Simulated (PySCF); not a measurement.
# CaCl (SMILES [Cl][Ca]) at 6 levels

Wanted: a comparison of 6 runs (UHF/3-21G, U-revPBE/cc-pVTZ, U-wB97M-V/cc-pVTZ, UM06-2X/cc-pVTZ, UPBE/cc-pVTZ, USVWN5/cc-pVTZ) of CaCl. Input form: a Python script.

The results are computed with PySCF 2.14.0.

11 further runs of the same task are left out: 7 that didn't finish, 4 set aside as unsound or not needed.

## 1. Starting point

The species is CaCl (2 atoms), meant as a doublet with charge 0. As SMILES, `[Cl][Ca]`. The coordinates come from a PBE0-D4/def2-TZVP relaxation.

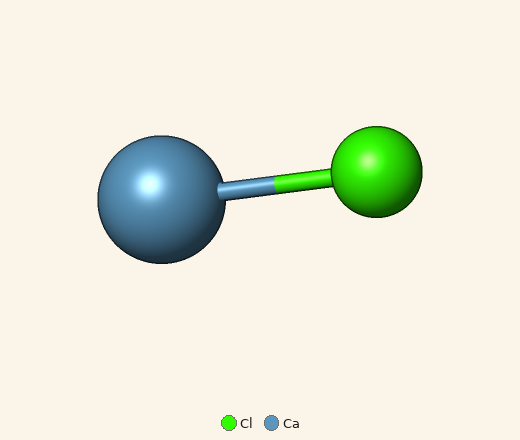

Viewed from a chosen angle; chlorine green, calcium blue.

## 2. A single-point energy at UHF/3-21G (run 1)

Input file run.py:

```python
from pyscf import gto

mol = gto.Mole()
mol.atom = [
    ('Cl', (-0.000000, 0.000000, -0.032760)),
    ('Ca', (0.000000, -0.000000, 2.397140)),
]
mol.verbose = 3
mol.basis = '3-21g'
mol.spin = 1
mol.max_memory = 1860
mol.build()

mf = mol.UHF()
mf.conv_tol = 1e-10
mf.kernel()
if not mf.converged:
    mf = mf.newton().run(mf.mo_coeff, mf.mo_occ)

etot = mf.e_tot
print('E(%s) = %.9f' % ('HF', etot))
```

Started as:

```bash
$ OMP_NUM_THREADS=1 python run.py
```

Standard output:

```text
converged SCF energy = -1130.78563765407  <S^2> = 0.75062277  2S+1 = 2.0006227
E(HF) = -1130.785637654
```

It took 1.7 s on 1 thread of Intel Xeon Platinum 8175M at 2.50GHz (Skylake/Cascade Lake), shared host; peak memory 0.12 GiB.

## 3. A single-point energy at U-revPBE/cc-pVTZ (run 2)

Input file input.py:

```python
from pyscf import gto, dft

system = gto.M(
    atom='''
Cl     0.000000     0.000000    -0.032760
Ca     0.000000     0.000000     2.397140
''',
    spin=1,
    max_memory=1860,
    verbose=3,
    basis='cc-pvtz',
)

mf = dft.UKS(system)
mf.xc = 'revpbe'
mf.conv_tol = 1e-10
mf.grids.level = 5
mf.kernel()
if not mf.converged:
    mf = mf.newton().run(mf.mo_coeff, mf.mo_occ)

e_tot = mf.e_tot
print('E = %.10f Eh' % e_tot)
```

Started as:

```bash
$ OMP_NUM_THREADS=1 python input.py
```

Standard output:

```text
converged SCF energy = -1137.69470906758  <S^2> = 0.7501565  2S+1 = 2.0001565
E = -1137.6947090676 Eh
```

Wall time 14 s (1 thread of Intel Xeon Platinum 8175M at 2.50GHz (Skylake/Cascade Lake), shared host); peak memory 0.37 GiB.

Run 3 isn't shown in full; the table further down has it.

## 4. A single-point energy at UM06-2X/cc-pVTZ (run 4)

Input file mol.xyz:

```xyz
2
CaCl
Cl     0.000000     0.000000    -0.032760
Ca     0.000000     0.000000     2.397140
```

Input file input.py:

```python
# calcium monochloride
from pyscf import gto, dft

system = gto.M(
    atom='mol.xyz',
    basis='cc-pvtz',
    verbose=3,
    max_memory=1860,
    spin=1,
)

ks = dft.UKS(system)
ks.xc = 'm06-2x'
ks.conv_tol = 1e-10
ks.grids.level = 5
ks.kernel()
if not ks.converged:
    ks = ks.newton().run(ks.mo_coeff, ks.mo_occ)

etot = ks.e_tot
print(f'total energy: {etot:.8f} hartree')
```

Started as:

```bash
$ OMP_NUM_THREADS=1 python input.py
```

Standard output:

```text
WARN: HOMO -0.155770738861633 >= LUMO -0.155770738861635

converged SCF energy = -1137.86509178383  <S^2> = 0.75099139  2S+1 = 2.0009911
total energy: -1137.86509178 hartree
```

It took 25 s on 1 thread of Intel Xeon Platinum 8175M at 2.50GHz (Skylake/Cascade Lake), shared host; peak memory 0.4 GiB.

Run 5 isn't shown in full; the table further down has it.

## 5. A single-point energy at USVWN5/cc-pVTZ (run 6)

Input file job.py:

```python
from pyscf import gto, dft

molecule = gto.Mole()
molecule.atom = '''
Cl     0.000000     0.000000    -0.032760
Ca     0.000000     0.000000     2.397140
'''
molecule.max_memory = 1860
molecule.basis = 'cc-pvtz'
molecule.spin = 1
molecule.verbose = 3
molecule.charge = 0
molecule.build()

calc0 = dft.UKS(molecule, xc='svwn')
calc0.conv_tol = 1e-10
calc0.grids.level = 5
calc0.kernel()
if not calc0.converged:
    calc0 = calc0.newton().run(calc0.mo_coeff, calc0.mo_occ)

e_final = calc0.e_tot
print(f'total energy: {e_final:.8f} hartree')
```

Started as:

```bash
$ OMP_NUM_THREADS=1 python job.py
```

Standard output:

```text
converged SCF energy = -1134.56470882249  <S^2> = 0.75038465  2S+1 = 2.0003846
total energy: -1134.56470882 hartree
```

Wall time 8.7 s (1 thread of Intel Xeon Platinum 8175M at 2.50GHz (Skylake/Cascade Lake), shared host); peak memory 0.24 GiB.

## 6. The series

```tsv
run	level	integration grid	nlc grid	energy (Eh)	dipole moment (D)	HOMO energy (eV)	LUMO energy (eV)	wall time
1	UHF/3-21G	–	–	-1130.785638	5.71	-6.41	-0.27	1.7 s
2	U-revPBE/cc-pVTZ	5	–	-1137.694709	3.65	-3.73	-2.86	14 s
3	U-wB97M-V/cc-pVTZ	5	1	-1137.828843	4.17	-5.82	-0.37	69 s
4	UM06-2X/cc-pVTZ	5	–	-1137.865092	4.37	-5.16	-5.03	25 s
5	UPBE/cc-pVTZ	5	–	-1137.471172	3.80	-3.76	-2.78	14 s
6	USVWN5/cc-pVTZ	5	–	-1134.564709	4.07	-3.84	-3.06	8.7 s
```

## 7. What came out

```
                                 quantity           value
                      run 6: total energy  -1134.56471 Eh
                     run 6: dipole moment          4.07 D
run 6: HOMO energy (highest over α and β)        -3.84 eV
 run 6: LUMO energy (lowest over α and β)        -3.06 eV
                              run 6: ⟨S²⟩           0.750
```

In words: The dipole moment (its size) runs from 3.65 D (U-revPBE/cc-pVTZ) to 5.71 D (UHF/3-21G). The two ends differ in method and basis. Totals of different functionals can't be ranked against each other. All runs together took 2.2 min, the longest 69 s.
